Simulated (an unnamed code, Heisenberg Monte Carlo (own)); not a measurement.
# 1 ML Co on Pd(111), hcp site, 4 substrate layers, relaxed: the spin model worked by hand

The couplings of 1 ML Co on Pd(111), hcp site, 4 substrate layers, relaxed come from one DFT run. What ordering temperature do they give in mean field, and can the program's values be reproduced by hand?

Program: the unnamed code. Level of theory: PBEsol; plane-wave spin-polarised DFT, collinear, default PAW files, exchange couplings from one run's states. Results are calculated unless marked as measured.

In doubt: couplings from runs with rigid moments are approximate, which bears on exchange couplings and what follows from them.

**1. Set-up**

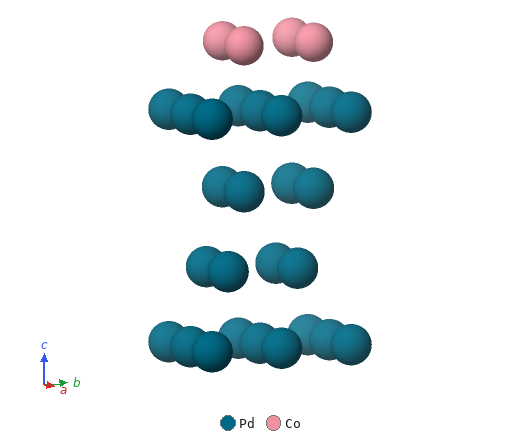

The cell as given, from the side, with the c axis up (palladium blue, cobalt pink). 2×2×1 cells are drawn. Some periodic images of atoms are drawn too.

The cell holds 5 atoms: 4 Pd and 1 Co. Its edges and angles: a = 2.753 Å, b = 2.753 Å, c = 22.834 Å, α = 90.0°, β = 90.0°, γ = 120.0°. Relaxed from a cell built as: pseudomorphic film on a typed substrate lattice, hard-sphere layer spacings, unrelaxed, 14 A of vacuum. Vacuum lies along c.

**2. The couplings**

File input.yaml:

```yaml
crystal:
  lattice:
    - [2.75276691, -2.9e-07, 0.0]
    - [-1.37638321, 2.38396622, 0.0]
    - [0.0, 0.0, 22.833802]
  atoms:
    - { symbol: Pd, position: [0.0, 0.0, 0.3081453] }
    - { symbol: Pd, position: [0.66666667, 0.33333333, 0.40607463] }
    - { symbol: Pd, position: [0.33333333, 0.66666667, 0.50388803] }
    - { symbol: Pd, position: [0.0, 0.0, 0.60309325] }
    - { symbol: Co, position: [0.33333333, 0.66666667, 0.68909179], spin: 2.1 }
magnetization:
  spin_polarized: true
kpoints:
  mp_grid: { grid: [16, 16, 1] }
  band_path:
    path:
      - [0.0, 0.0, 0.0]
      - [0.4999999997, -1.1e-09, 0.0]
      - [0.3333333331, 0.3333333324, 0.0]
      - [0.0, 0.0, 0.0]
    npoints: 11
hamiltonian:
  xc: pbesol
scf:
  occupations: { method: fermi_dirac, width: 0.1 }
  lower_state_search: "off"
output:
  write_bands: true
  eigenstates:
    nscf_kmesh: { grid: [28, 28, 1] }
    top_band: c90
    exchange_couplings: { magnetic: [{ species: Co }] }
checkpoint:
  read: ground.run
```

Started as:

```
> dft run input.yaml --threads 4 --pin off --max-ram 8192MiB --backend cpu --events-out ev --progress --plain --runs-dir out
```

Numbers of over 12 decimals in the logs are rounded to 6 here.

What it wrote:

```text
[...]
k-point 0 ↑: bands = [... 41 lower, 5.2110, 5.2110, 5.3255, 5.3255, 5.7524, 5.7524, 6.3104, 6.3104, ... 6 higher]
  k-point 1 ↑: bands = [... 41 lower, 5.1486, 5.1598, 5.3254, 5.3497, 5.7511, 5.7581, 6.1477, 6.3158, ... 6 higher]
  k-point 2 ↑: bands = [... 41 lower, 4.9785, 5.0828, 5.2532, 5.3774, 5.5589, 5.7694, 6.3297, 6.4982, ... 6 higher]
  k-point 29 ↓: bands = [... 41 lower, 6.2931, 6.6126, 6.6409, 6.8814, 10.8263, 11.7794, 12.1898, 12.4820, ... 6 higher]
[key lines of the parts left out:]
SCF converged after 3 iterations
Magnetization: 2.5437 μB (45.7718 up, 43.2282 down)
Free energy (F): -32717.675163 eV
Fermi energy:    6.489970 eV
```

Run time: 21 min. Hardware: 4 threads of Arm Neoverse V1, shared host; peak memory 4.4 GiB.

This run about the ferromagnetic state, at constrained moments, gave the couplings below. The convention is E = −Σ J_ij e_i·e_j over ordered pairs of unit vectors, so every pair counts twice and J > 0 favours parallel moments. The Co atoms that carry the moments see the same couplings, so one of them stands for all; s is +1 for neighbours whose moment is parallel in this state and −1 for opposed ones.

| distance (Å) | neighbours z | s | J (meV) |
| --- | --- | --- | --- |
| 2.75 | 6 | +1 | 26.8 |
| 4.77 | 6 | +1 | 1.18 |

Shells beyond 4.77 Å are left out: from this cut on the running sum stays, over the next shells, within 2.5 % of the sum out to 9.9 Å, so closeness to the program's value is partly built in; the exercise shows the formula.

**3. The molecular field**

Replace the neighbours of one spin by their thermal mean, ⟨e_j⟩ = s_j m ẑ. Since each pair enters the energy twice, the spin feels E = −h e_z with h = 2 J₀ m and J₀ = Σ z s J. A classical unit vector in this field has m = L(h/k_BT), and the Langevin function starts as L(x) ≈ x/3. A solution with m ≠ 0 first appears where 2 J₀/(3 k_BT) = 1.

| distance (Å) | z × s × J | term (meV) | running J₀ (meV) | 2 J₀/3k_B (K) |
| --- | --- | --- | --- | --- |
| 2.75 | 6 × (+1) × (26.8) | 161 | 161 | 1244 |
| 4.77 | 6 × (+1) × (1.18) | 7.08 | 168 | 1299 |

With k_B = 0.08617 meV/K: T = 2 × 167.9 / (3 × 0.08617) = 1299 K. The program, summing all shells, gives 1296 K.

**4. A magnon energy**

A small precession e_i ∝ exp(iq·R_i) about the ferromagnet obeys ħω(q) = (2g/μ)[J(0) − J(q)], without damping, with g = 2, μ = 2.568 the moment in Bohr magnetons that a rotation carries, and J(q) = Σ J cos(q·R). At the point K, q = (0.333, 0.333, 0.000) in fractions of the reciprocal vectors:

| distance (Å) | z | Σ cos(q·R) | (z − Σ cos) × J (meV) |
| --- | --- | --- | --- |
| 2.75 | 6 | -3.00 | 241 |
| 4.77 | 6 | 6.00 | 9.3e-7 |

The sum is 241 meV, so ħω = 4 × 241.2 / 2.568 = 376 meV. The program's branch has 371 meV there.

**5. Energies of other orders**

The energy of a collinear order is −Σ z s J a spin, with the signs s of that order. Summed by program over every pair out to 9.9 Å, against the free energies of self-consistent runs at a smearing of 0.1 eV (meV a magnetic atom, above «ferro +»; q in fractions of the reciprocal vectors of the smallest cell):

| typed order | from the couplings | self-consistent | largest moment (μB) |
| --- | --- | --- | --- |
| antiferro q=(0,1/2,0) +− | 223 | 232 | 1.90 |

**6. Outcome**

* J₀ from the table: 168 meV
* mean-field temperature by hand: 1299 K
* mean-field temperature of the program: 1296 K
* magnon at K, by hand and by the program: 376 and 371 meV

The table gives J₀ = 168 meV and a mean-field temperature of 1299 K, 0.22 % from the program's value. Summed by distance, the neighbours at 2.75 Å support the order most, with 161 meV. The couplings miss the energies of the other orders by up to 4 %; leaving out the last 1 Å of pairs moves the sums by up to 0.0125 meV.

To bear in mind: Isotropic couplings in fewer than three dimensions give no order above 0 K, so the mean-field number is a scale of the couplings and no transition. In sibling runs with other settings (the functional and the kind of rotation; 1 of 2 at rigid moments) the mean-field temperature, where this order stays the lowest by its couplings, runs from 1121 to 1248 K. This exercise is set only for crystals whose listed pairs give the program's mean-field value within 4 %, so that agreement is no test of the method. Temperatures are for classical spins of fixed length. The self-consistent state leaves out spin–orbit coupling, though moments sit on 4d or 5d atoms. The program's own search for lower states was off in the run that this rests on.

[Logs and program files are shortened in this print: banners, set-up blocks, solver, clock and traceback lines can be left out without a mark of their own.]

[Logs are printed without paths, hosts, clocks, repeated set-up lines and the standing remarks that a program may print on its own settings, such as how far it seeks lower states.]

[Hosts, paths, dates, database ids (printed as entryN), source tags and the programs' standing remarks are cut or masked in the printed files.]

[Where a cell is said to come from a database of computed structures, the database is the Materials Project.]
